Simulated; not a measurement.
# How the atoms of SnGe vibrate

SnGe in the hexagonal space group P6₃mc. The arrows show how the atoms move in one of the vibrations at the zone centre; half a period later all arrows turn round. Modes computed with LDA by linear response (a plane-wave cutoff of 420 eV and 12 × 12 × 6 k-points), at the computed lattice constants.

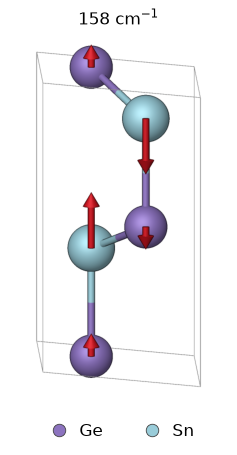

The mode at 158 cm⁻¹: Sn has 91 % of the kinetic energy.

This is a hypothetical crystal: its structure was drawn up for calculations, not measured.

The run (DFPT phonons, LDA, SnGe, 4 atoms, k-mesh 12×12×6, cutoff 420 eV) took 1.9 min on 4 threads of Arm Neoverse V2, shared host.
